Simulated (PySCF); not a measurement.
BH3 (charge −1): property calculation

System: BH3, charge −1, multiplicity 2, SMILES [BH3-].
Method: CCSD/6-31G*, UHF (PySCF 2.14.0).

The geometry comes from this level: GFN2-xTB.

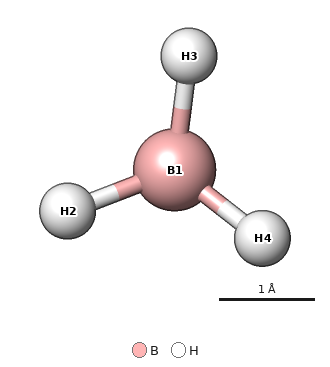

Figure 1. The structure as given in the input (ball-and-stick view, seen on its broad side; atoms are numbered from 1 in the order of the input).

Results in brief

| quantity | value |
| --- | --- |
| outcome | converged |
| total energy | −26.433438 hartree |
| SCF energy | −26.329388 hartree |
| correlation energy | −0.104050 hartree |
| basis functions | 20 |
| T1 diagnostic | 0.010 |
| ⟨S²⟩ | 0.758 |
| hardware | 1 thread of Intel Xeon @ 2.90GHz (Ice Lake), 16 GiB of memory available, shared host |
| wall time | 1.3 s |
| peak memory | 0.12 GiB |

Remarks

Also noted for this run: dipole of an ion depends on the origin; the logged alpha LUMO, the gap or both are in doubt.

The input (input.py)
```python
# [BH3-]
from pyscf import gto, cc

mol = gto.M(
    atom='''
B        0.150430      -0.037330      -0.233800
H        0.917080       0.452560       0.628490
H       -0.279230      -1.161080       0.118390
H       -0.788270       0.745860      -0.513080
''',
    charge=-1,
    basis='6-31g*',
    spin=1,
    max_memory=40,
    verbose=4,
)

mf = mol.UHF()
mf.max_cycle = 60
mf.conv_tol = 1e-08
mf.direct_scf_tol = 1e-10
mf.kernel()

mycc = cc.CCSD(mf)
mycc.kernel()
e_tot = mycc.e_tot
print(f'total energy: {e_tot:.8f} hartree')
dip = mf.dip_moment()
pop, q = mf.mulliken_pop()
quad = mf.quad_moment()
dm_corr = mycc.make_rdm1(ao_repr=True)
dip_corr = mf.dip_moment(mol, dm_corr)
```

Command:
```bash
OMP_NUM_THREADS=1 python input.py
```

Log
```
PySCF version 2.14.0

[INPUT] num. atoms = 4
[INPUT] num. electrons = 9
[INPUT] charge = -1
[INPUT] spin (= nelec alpha-beta = 2S) = 1
[INPUT] symmetry False subgroup None
[INPUT] Mole.unit = angstrom
[INPUT] Symbol           X                Y                Z      unit          X                Y                Z       unit  Magmom
[INPUT]  1 B      0.150430000000  -0.037330000000  -0.233800000000 AA    0.284271500918  -0.070543476230  -0.441817967923 Bohr   0.0
[INPUT]  2 H      0.917080000000   0.452560000000   0.628490000000 AA    1.733030034316   0.855214454933   1.187673972028 Bohr   0.0
[INPUT]  3 H     -0.279230000000  -1.161080000000   0.118390000000 AA   -0.527668225762  -2.194123208710   0.223724675887 Bohr   0.0
[INPUT]  4 H     -0.788270000000   0.745860000000  -0.513080000000 AA   -1.489614412211   1.409471127268  -0.969580679992 Bohr   0.0

nuclear repulsion = 7.09735120721783
number of shells = 12
number of NR pGTOs = 39
number of NR cGTOs = 20
basis = 6-31g*
ecp = {}

******** <class 'pyscf.scf.uhf.UHF'> ********
method = UHF
initial guess = minao
damping factor = 0
level_shift factor = 0
DIIS = <class 'pyscf.scf.diis.CDIIS'>
diis_start_cycle = 1
diis_space = 8
diis_damp = 0
SCF conv_tol = 1e-08
SCF conv_tol_grad = None
SCF max_cycles = 60
direct_scf = True
direct_scf_tol = 1e-10
number electrons alpha = 5  beta = 4
Set gradient conv threshold to 0.0001
init E= -26.0182526027465
  alpha nocc = 5  HOMO = -0.0373553963568902  LUMO = 0.248047200323414
  beta  nocc = 4  HOMO = -0.346502628440758  LUMO = -0.0373553963568902

WARN: HOMO -0.0373553963568902 >= LUMO -0.0373553963568902

cycle= 1 E= -26.3044044292834  delta_E= -0.286  |g|= 0.155  |ddm|= 1.01
  alpha nocc = 5  HOMO = 0.0296317259613268  LUMO = 0.584865950709194
  beta  nocc = 4  HOMO = -0.135933294465681  LUMO = 0.436837690296642
  HOMO = 0.0296317259613  LUMO = 0.436837690297  gap/eV = 11.08064
cycle= 2 E= -26.3265407037152  delta_E= -0.0221  |g|= 0.0443  |ddm|= 0.248
  alpha nocc = 5  HOMO = -0.0101792263895506  LUMO = 0.568637374629502
  beta  nocc = 4  HOMO = -0.169177917956371  LUMO = 0.412301358608232
  HOMO = -0.0101792263896  LUMO = 0.412301358608  gap/eV = 11.49628
cycle= 3 E= -26.3287908900159  delta_E= -0.00225  |g|= 0.0167  |ddm|= 0.0726
  alpha nocc = 5  HOMO = -0.0089762008528993  LUMO = 0.572209927139561
  beta  nocc = 4  HOMO = -0.166487143700245  LUMO = 0.420651553579883
  HOMO = -0.0089762008529  LUMO = 0.42065155358  gap/eV = 11.69077
cycle= 4 E= -26.3292609119186  delta_E= -0.00047  |g|= 0.00663  |ddm|= 0.0352
  alpha nocc = 5  HOMO = -0.0105055099636053  LUMO = 0.572763587248241
  beta  nocc = 4  HOMO = -0.166452363289025  LUMO = 0.421467577369979
  HOMO = -0.0105055099636  LUMO = 0.42146757737  gap/eV = 11.75459
cycle= 5 E= -26.329370731114  delta_E= -0.00011  |g|= 0.0024  |ddm|= 0.023
  alpha nocc = 5  HOMO = -0.0110638236071026  LUMO = 0.572808350114801
  beta  nocc = 4  HOMO = -0.166830985500048  LUMO = 0.421757214981433
  HOMO = -0.0110638236071  LUMO = 0.421757214981  gap/eV = 11.77766
cycle= 6 E= -26.3293870643491  delta_E= -1.63e-05  |g|= 0.000656  |ddm|= 0.0119
  alpha nocc = 5  HOMO = -0.0109533982538372  LUMO = 0.572806350072058
  beta  nocc = 4  HOMO = -0.166827482674795  LUMO = 0.421754417767631
  HOMO = -0.0109533982538  LUMO = 0.421754417768  gap/eV = 11.77458
cycle= 7 E= -26.329388152788  delta_E= -1.09e-06  |g|= 0.000138  |ddm|= 0.00337
  alpha nocc = 5  HOMO = -0.0109810606875227  LUMO = 0.572804178913428
  beta  nocc = 4  HOMO = -0.166844184268524  LUMO = 0.42176552933765
  HOMO = -0.0109810606875  LUMO = 0.421765529338  gap/eV = 11.77563
cycle= 8 E= -26.3293881989789  delta_E= -4.62e-08  |g|= 4.8e-05  |ddm|= 0.000789
  alpha nocc = 5  HOMO = -0.0109715822140872  LUMO = 0.572799767739082
  beta  nocc = 4  HOMO = -0.166843684079662  LUMO = 0.42176417780462
  HOMO = -0.0109715822141  LUMO = 0.421764177805  gap/eV = 11.77534
cycle= 9 E= -26.329388205421  delta_E= -6.44e-09  |g|= 9.29e-06  |ddm|= 0.000387
  alpha nocc = 5  HOMO = -0.0109722650835549  LUMO = 0.572799763228977
  beta  nocc = 4  HOMO = -0.166842445661196  LUMO = 0.421764015114915
  HOMO = -0.0109722650836  LUMO = 0.421764015115  gap/eV = 11.77535
Extra cycle  E= -26.3293882055851  delta_E= -1.64e-10  |g|= 4.7e-06  |ddm|= 3.68e-05
converged SCF energy = -26.3293882055851  <S^2> = 0.75778536  2S+1 = 2.0077703

******** <class 'pyscf.cc.uccsd.UCCSD'> ********
CC2 = 0
CCSD nocc = (np.int64(5), np.int64(4)), nmo = (20, 20)
max_cycle = 50
direct = 0
conv_tol = 1e-07
conv_tol_normt = 1e-06
diis_space = 6
diis_start_cycle = 0
diis_start_energy_diff = 1e+09
Init t2, MP2 energy = -0.0837648041725784
Init E_corr(UCCSD) = -0.0837648042009594
cycle = 1  E_corr(UCCSD) = -0.0979533782562026  dE = -0.0141885741  norm(t1,t2) = 0.0484985
cycle = 2  E_corr(UCCSD) = -0.101904557935508  dE = -0.00395117968  norm(t1,t2) = 0.0175161
cycle = 3  E_corr(UCCSD) = -0.104061234463831  dE = -0.00215667653  norm(t1,t2) = 0.00846834
cycle = 4  E_corr(UCCSD) = -0.104023885640961  dE = 3.73488229e-05  norm(t1,t2) = 0.00254809
cycle = 5  E_corr(UCCSD) = -0.104047491131829  dE = -2.36054909e-05  norm(t1,t2) = 0.00076413
cycle = 6  E_corr(UCCSD) = -0.104048996662329  dE = -1.5055305e-06  norm(t1,t2) = 0.00017422
cycle = 7  E_corr(UCCSD) = -0.104050143937621  dE = -1.14727529e-06  norm(t1,t2) = 5.99608e-05
cycle = 8  E_corr(UCCSD) = -0.10405012794546  dE = 1.59921608e-08  norm(t1,t2) = 1.35861e-05
cycle = 9  E_corr(UCCSD) = -0.104050101570133  dE = 2.63753269e-08  norm(t1,t2) = 4.65145e-06
cycle = 10  E_corr(UCCSD) = -0.104050096735822  dE = 4.83431109e-09  norm(t1,t2) = 1.00484e-06
cycle = 11  E_corr(UCCSD) = -0.104050105350958  dE = -8.61513574e-09  norm(t1,t2) = 2.61103e-07
UCCSD converged
E(UCCSD) = -26.43343831093605  E_corr = -0.1040501053509579
total energy: -26.43343831 hartree

WARN: System has nonzero charge -1; the dipole moment is origin-dependent.
Location of origin: [0. 0. 0.]

Dipole moment(X, Y, Z, Debye): -0.47910,  0.11884,  0.74763
 ** Mulliken pop       alpha | beta **
pop of  0 B 1s        0.99869 | 0.99836
pop of  0 B 2s        0.24177 | 0.21098
pop of  0 B 3s        0.39259 | 0.13489
pop of  0 B 2px       0.28138 | 0.16646
pop of  0 B 2py       0.25453 | 0.22202
pop of  0 B 2pz       0.32221 | 0.08193
pop of  0 B 3px       0.24207 | 0.06359
pop of  0 B 3py       0.14031 | 0.08799
pop of  0 B 3pz       0.39685 | 0.02662
pop of  0 B 3dxy      0.00703 | 0.00816
pop of  0 B 3dyz      0.00282 | 0.00366
pop of  0 B 3dz^2     0.00185 | 0.00316
pop of  0 B 3dxz      0.00329 | 0.00499
pop of  0 B 3dx2-y2    0.00273 | 0.00261
pop of  1 H 1s        0.23939 | 0.25682
pop of  1 H 2s        0.33121 | 0.40464
pop of  2 H 1s        0.23938 | 0.25682
pop of  2 H 2s        0.33122 | 0.40469
pop of  3 H 1s        0.23932 | 0.25677
pop of  3 H 2s        0.33137 | 0.40484
In total             5.00000 | 4.00000
 ** Mulliken atomic charges   ( Nelec_alpha | Nelec_beta ) **
charge of  0B =     -0.30353  (     3.28811      2.01542 )
charge of  1H =     -0.23206  (     0.57060      0.66146 )
charge of  2H =     -0.23212  (     0.57060      0.66152 )
charge of  3H =     -0.23230  (     0.57069      0.66160 )
Traceless quadrupole moment (Debye*A):

cycle = 1  norm(lambda1,lambda2) = 0.0138552
cycle = 2  norm(lambda1,lambda2) = 0.00262957
cycle = 3  norm(lambda1,lambda2) = 0.000899847
cycle = 4  norm(lambda1,lambda2) = 0.0001797
cycle = 5  norm(lambda1,lambda2) = 6.60137e-05
cycle = 6  norm(lambda1,lambda2) = 2.77595e-05
cycle = 7  norm(lambda1,lambda2) = 7.55578e-06
cycle = 8  norm(lambda1,lambda2) = 1.34734e-06
cycle = 9  norm(lambda1,lambda2) = 4.10234e-07
```

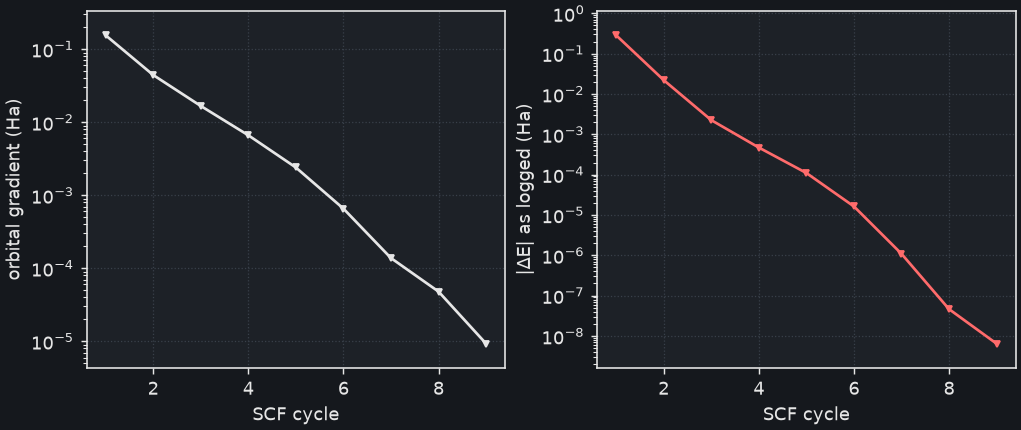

Figure 2. Convergence of the self-consistent field: orbital gradient and size of the energy change against the SCF cycle. The residual falls at every step.

```
WARN: System has nonzero charge -1; the dipole moment is origin-dependent.
Location of origin: [0. 0. 0.]

Dipole moment(X, Y, Z, Debye): -0.55642,  0.13804,  0.86739
```
